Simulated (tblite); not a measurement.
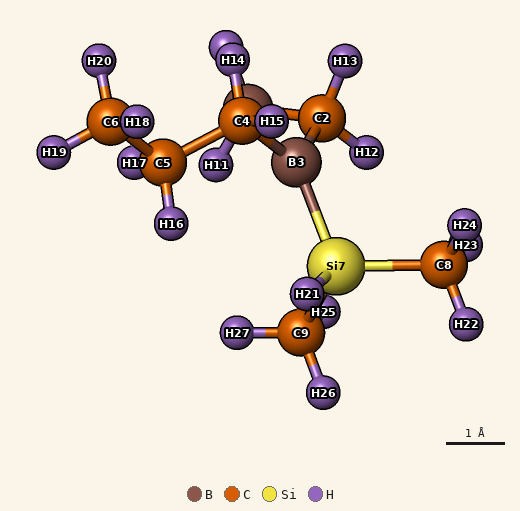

**Figure 1.** The structure as given in the input (ball-and-stick view, seen at a tilt; atoms are numbered from 1 in the order of the input).

# C6H18B2Si: geometry relaxation (part 1 of 2)

- system: C6H18B2Si, SMILES BCB(CCC)[SiH](C)C
- method: GFN2-xTB geometry optimisation, gas phase (tblite 0.8.0)

It belongs to a series of runs on one base structure; here: H on B replaced by nPr.

Input
```
{"job": {"kind": "relax", "xc": "GFN2-xTB", "basis": "xTB"}, "charge": 0, "multiplicity": 1}
B      0.324900     2.392200     1.346800
C     -0.361300     2.059300    -0.060200
B     -0.065600     0.531200    -0.436500
C      1.400800     0.063000    -0.836100
C      1.960700    -0.925300     0.217500
C      3.375900    -1.352500    -0.153900
Si    -1.545800    -0.736100    -0.470100
C     -2.844800    -0.160500    -1.667100
C     -2.274800    -0.858900     1.246600
H      1.151700     3.221900     1.419700
H     -0.012500     1.807400     2.319400
H     -1.452500     2.228000     0.034000
H      0.048600     2.721000    -0.828400
H      2.067600     0.945200    -0.893800
H      1.362700    -0.417900    -1.825800
H      1.318200    -1.829300     0.276900
H      1.979000    -0.439600     1.216400
H      3.389800    -1.862300    -1.140700
H      3.760700    -2.058100     0.619500
H      4.059400    -0.467200    -0.176400
H     -1.052800    -2.053500    -0.873600
H     -3.683200    -0.896800    -1.690600
H     -3.233900     0.831900    -1.341600
H     -2.413000    -0.087900    -2.684900
H     -2.657000     0.145000     1.557600
H     -3.125500    -1.586000     1.246400
H     -1.497300    -1.187500     1.959000
```

The first line tells a small driver script what to run in tblite; the rest is the geometry in Å.

Run on 1 CPU thread, shared host.

Command:
```bash
OMP_NUM_THREADS=1 python <driver script> task.json out
```

The program's output
```
step      E/eV     max force
  0    -711.81710    1.401
  1    -711.98401    0.544
  2    -712.05287    0.503
  3    -712.07783    0.415
  4    -712.09932    0.258
  5    -712.10824    0.227
  6    -712.12066    0.333
  7    -712.12919    0.276
  8    -712.13466    0.163
  9    -712.13776    0.128
 10    -712.14049    0.143
 11    -712.14308    0.152
 12    -712.14550    0.129
 13    -712.14762    0.088
 14    -712.14949    0.096
 15    -712.15125    0.093
 16    -712.15306    0.120
 17    -712.15493    0.118
 18    -712.15675    0.096
 19    -712.15839    0.085
 20    -712.15979    0.075
 21    -712.16094    0.076
 22    -712.16193    0.070
 23    -712.16283    0.058
 24    -712.16372    0.062
 25    -712.16477    0.079
 26    -712.16608    0.102
 27    -712.16765    0.094
 28    -712.16931    0.092
 29    -712.17092    0.086
 30    -712.17249    0.085
 31    -712.17412    0.094
 32    -712.17583    0.096
 33    -712.17751    0.091
 34    -712.17916    0.100
 35    -712.18094    0.108
 36    -712.18300    0.104
 37    -712.18535    0.157
 38    -712.18761    0.142
 39    -712.18924    0.090
 40    -712.18929    0.137
 41    -712.19121    0.084
 42    -712.19206    0.074
 43    -712.19359    0.079
 44    -712.19443    0.077
 45    -712.19537    0.074
 46    -712.19610    0.052
 47    -712.19678    0.048
 48    -712.19730    0.044
 49    -712.19771    0.041
 50    -712.19803    0.037
 51    -712.19833    0.036
 52    -712.19861    0.035
 53    -712.19884    0.038
 54    -712.19903    0.038
 55    -712.19922    0.031
 56    -712.19961    0.038
 57    -712.19989    0.041
 58    -712.20032    0.048
 59    -712.20062    0.045
 60    -712.20091    0.049
 61    -712.20124    0.055
 62    -712.20167    0.048
 63    -712.20210    0.048
 64    -712.20241    0.037
 65    -712.20261    0.035
 66    -712.20278    0.037
 67    -712.20295    0.028
 68    -712.20309    0.023
 69    -712.20317    0.018
 70    -712.20324    0.023
 71    -712.20331    0.021
 72    -712.20338    0.021
 73    -712.20343    0.013
 74    -712.20347    0.021
 75    -712.20350    0.020
 76    -712.20354    0.014
 77    -712.20357    0.011
 78    -712.20359    0.010
 79    -712.20360    0.011
 80    -712.20363    0.012
 81    -712.20367    0.017
 82    -712.20372    0.019
 83    -712.20377    0.013
 84    -712.20382    0.013
 85    -712.20386    0.012
 86    -712.20391    0.014
 87    -712.20397    0.015
 88    -712.20403    0.017
 89    -712.20410    0.018
 90    -712.20419    0.019
 91    -712.20427    0.019
 92    -712.20435    0.014
 93    -712.20441    0.016
 94    -712.20446    0.017
 95    -712.20452    0.017
 96    -712.20460    0.017
 97    -712.20467    0.016
 98    -712.20472    0.017
 99    -712.20476    0.015
100    -712.20481    0.017
101    -712.20486    0.014
102    -712.20490    0.013
103    -712.20493    0.014
104    -712.20496    0.013
105    -712.20499    0.014
106    -712.20503    0.012
107    -712.20505    0.009
```

Trajectory as extended XYZ (Å, eV, eV/Å), 8 of the 108 frames kept, from step=0 to step=107
```
27
Properties=species:S:1:pos:R:3:forces:R:3 step=0 energy=-711.81710
B     0.3249    2.3922    1.3468   -0.3720  -0.2110  -0.3430
C    -0.3613    2.0593   -0.0602    0.2520  -0.1580   0.5130
B    -0.0656    0.5312   -0.4365    0.0070   0.5220  -0.0210
C     1.4008    0.0630   -0.8361   -0.2220   0.6120   0.3530
C     1.9607   -0.9253    0.2175   -0.1010   0.0040  -0.1480
C     3.3759   -1.3525   -0.1539    0.6740  -0.1670   0.2300
Si   -1.5458   -0.7361   -0.4701    1.3570  -0.0100   0.1380
C    -2.8448   -0.1605   -1.6671   -1.1760   0.1240  -0.7520
C    -2.2748   -0.8589    1.2466   -0.8940  -0.0890   0.8520
H     1.1517    3.2219    1.4197   -0.0250  -0.1350   0.0330
H    -0.0125    1.8074    2.3194    0.0570   0.1900  -0.2600
H    -1.4525    2.2280    0.0340    0.5590  -0.0400  -0.1010
H     0.0486    2.7210   -0.8284   -0.1810  -0.0330   0.0710
H     2.0676    0.9452   -0.8938    0.0210  -0.5640  -0.1010
H     1.3627   -0.4179   -1.8258    0.2380   0.0330   0.3300
H     1.3182   -1.8293    0.2769    0.2470   0.5660  -0.0130
H     1.9790   -0.4396    1.2164   -0.1060  -0.2330  -0.5450
H     3.3898   -1.8623   -1.1407    0.0550   0.3980   0.6650
H     3.7607   -2.0581    0.6195   -0.1650   0.4540  -0.6330
H     4.0594   -0.4672   -0.1764   -0.5460  -0.7660  -0.0950
H    -1.0528   -2.0535   -0.8736   -0.1460  -0.4900  -0.1280
H    -3.6832   -0.8968   -1.6906    0.5000   0.7970  -0.1560
H    -3.2339    0.8319   -1.3416    0.1440  -0.7910  -0.5260
H    -2.4130   -0.0879   -2.6849   -0.5130   0.1090   0.6020
H    -2.6570    0.1450    1.5576    0.2700  -0.9780  -0.0490
H    -3.1255   -1.5860    1.2464    0.7280   0.6750   0.3290
H    -1.4973   -1.1875    1.9590   -0.6640   0.1800  -0.2440
27
Properties=species:S:1:pos:R:3:forces:R:3 step=15 energy=-712.15125
B     0.3271    2.3913    1.3366   -0.0230  -0.0200   0.0050
C    -0.3185    2.0688   -0.0549   -0.0040   0.0160  -0.0250
B    -0.0356    0.5639   -0.4568    0.0270   0.0290  -0.0010
C     1.4352    0.1168   -0.8324    0.0340  -0.0040   0.0010
C     1.9718   -0.8887    0.2019    0.0350  -0.0420   0.0150
C     3.3833   -1.3495   -0.1435    0.0280  -0.0070  -0.0230
Si   -1.5037   -0.7487   -0.4625    0.0080   0.0170   0.0370
C    -2.8680   -0.1825   -1.6821   -0.0480   0.0180  -0.0190
C    -2.2975   -0.8870    1.2735   -0.0310   0.0210   0.0350
H     1.1871    3.1769    1.4445    0.0460  -0.0260  -0.0120
H    -0.0633    1.8427    2.2925   -0.0410  -0.0060   0.0500
H    -1.3958    2.2281    0.0311   -0.0010  -0.0010   0.0010
H     0.0591    2.7495   -0.8181    0.0530  -0.0140  -0.0320
H     2.1592    0.9308   -0.9110   -0.0400   0.0820   0.0190
H     1.4367   -0.3948   -1.8001    0.0040  -0.0060  -0.0200
H     1.3045   -1.7510    0.2409   -0.0060  -0.0380   0.0120
H     1.9768   -0.4325    1.1946   -0.0210   0.0650  -0.0130
H     3.3899   -1.8408   -1.1147    0.0270  -0.0060   0.0130
H     3.7614   -2.0501    0.6003   -0.0480   0.0360  -0.0300
H     4.0612   -0.4981   -0.1867   -0.0110  -0.0290   0.0070
H    -1.1711   -2.1316   -0.8743    0.0150  -0.0780  -0.0120
H    -3.7026   -0.8760   -1.7209    0.0140   0.0060   0.0480
H    -3.2597    0.7886   -1.3899   -0.0300  -0.0180  -0.0320
H    -2.4837   -0.0869   -2.6947    0.0170   0.0020   0.0430
H    -2.6706    0.0841    1.5893   -0.0200  -0.0340   0.0300
H    -3.1295   -1.5856    1.3002    0.0320   0.0330  -0.0370
H    -1.5737   -1.2112    2.0176   -0.0160   0.0050  -0.0580
27
Properties=species:S:1:pos:R:3:forces:R:3 step=31 energy=-712.17412
B     0.3199    2.3417    1.3429   -0.0380   0.0220  -0.0130
C    -0.2960    2.0719   -0.0718    0.0150   0.0030  -0.0380
B    -0.0256    0.5661   -0.4685   -0.0800  -0.0020   0.0300
C     1.4530    0.1496   -0.8490   -0.0420   0.0430  -0.0170
C     1.9913   -0.8531    0.1826    0.0100  -0.0050   0.0140
C     3.3955   -1.3418   -0.1469    0.0510  -0.0280  -0.0140
Si   -1.5119   -0.7304   -0.4457   -0.0220  -0.0230  -0.0010
C    -2.8967   -0.1955   -1.6627   -0.0160   0.0040  -0.0110
C    -2.3268   -0.8892    1.2812   -0.0010   0.0010   0.0080
H     1.2988    2.9738    1.4568    0.0250  -0.0600   0.0260
H    -0.2022    1.9118    2.2980   -0.0180   0.0140   0.0120
H    -1.3697    2.2688   -0.0502    0.0470   0.0200   0.0020
H     0.1722    2.7159   -0.8163   -0.0410   0.0840  -0.0050
H     2.1448    0.9933   -0.8920    0.0290   0.0230  -0.0260
H     1.4773   -0.3284   -1.8327    0.0270  -0.0620   0.0070
H     1.3122   -1.7056    0.2397    0.0120  -0.0360   0.0160
H     2.0049   -0.3715    1.1628   -0.0290   0.0020   0.0460
H     3.4123   -1.8428   -1.1116   -0.0140  -0.0100  -0.0320
H     3.7358   -2.0453    0.6095    0.0160  -0.0210   0.0080
H     4.1014   -0.5145   -0.1805   -0.0340   0.0330  -0.0040
H    -1.1830   -2.1275   -0.8335    0.0100   0.0070  -0.0180
H    -3.7188   -0.9062   -1.6702    0.0340   0.0250   0.0170
H    -3.3087    0.7764   -1.3997    0.0220  -0.0400   0.0150
H    -2.5232   -0.1205   -2.6812    0.0060  -0.0160   0.0390
H    -2.7069    0.0657    1.6362    0.0170  -0.0290  -0.0360
H    -3.1579   -1.5899    1.2651    0.0310   0.0430   0.0000
H    -1.6119   -1.2462    2.0181   -0.0160   0.0090  -0.0260
27
Properties=species:S:1:pos:R:3:forces:R:3 step=46 energy=-712.19610
B     0.2925    2.2802    1.3398   -0.0360   0.0270   0.0130
C    -0.2897    2.1175   -0.1041    0.0160  -0.0360   0.0010
B    -0.0312    0.6022   -0.4827    0.0350  -0.0330   0.0210
C     1.4480    0.1607   -0.8461    0.0040  -0.0100   0.0100
C     1.9973   -0.8335    0.1929   -0.0050   0.0020   0.0120
C     3.4001   -1.3211   -0.1553   -0.0070   0.0020  -0.0030
Si   -1.4958   -0.7202   -0.4398    0.0390   0.0100  -0.0260
C    -2.9082   -0.2210   -1.6318   -0.0030   0.0070  -0.0150
C    -2.3304   -0.8877    1.2726    0.0080   0.0010   0.0130
H     1.4002    2.6189    1.5070   -0.0010  -0.0170  -0.0080
H    -0.3792    2.0436    2.2671   -0.0110   0.0020   0.0460
H    -1.3519    2.3603   -0.1320    0.0180  -0.0080  -0.0100
H     0.2453    2.7659   -0.7985    0.0000  -0.0110  -0.0130
H     2.1485    0.9978   -0.9100   -0.0090  -0.0210  -0.0340
H     1.4685   -0.3491   -1.8154    0.0000   0.0300   0.0010
H     1.3243   -1.6910    0.2620    0.0040  -0.0030  -0.0010
H     2.0169   -0.3510    1.1729   -0.0090   0.0160   0.0120
H     3.4004   -1.8168   -1.1237    0.0010  -0.0130   0.0000
H     3.7528   -2.0271    0.5941   -0.0030  -0.0030  -0.0150
H     4.1043   -0.4924   -0.1972   -0.0370   0.0250   0.0010
H    -1.1195   -2.1041   -0.8401   -0.0210   0.0280   0.0140
H    -3.7248   -0.9354   -1.6008    0.0030   0.0020  -0.0140
H    -3.3153    0.7516   -1.3700   -0.0070   0.0020  -0.0050
H    -2.5587   -0.1621   -2.6579   -0.0120  -0.0050  -0.0180
H    -2.6968    0.0723    1.6236    0.0070   0.0160   0.0050
H    -3.1771   -1.5661    1.2341   -0.0010  -0.0080   0.0010
H    -1.6404   -1.2658    2.0198    0.0290  -0.0020   0.0130
```

The GFN2-xTB geometry optimisation behind this (27 atoms in its input) took 2 s on one thread of Arm Neoverse N1, with a peak memory of 0.19 GiB. The machine was shared with other jobs, which can slow a run.
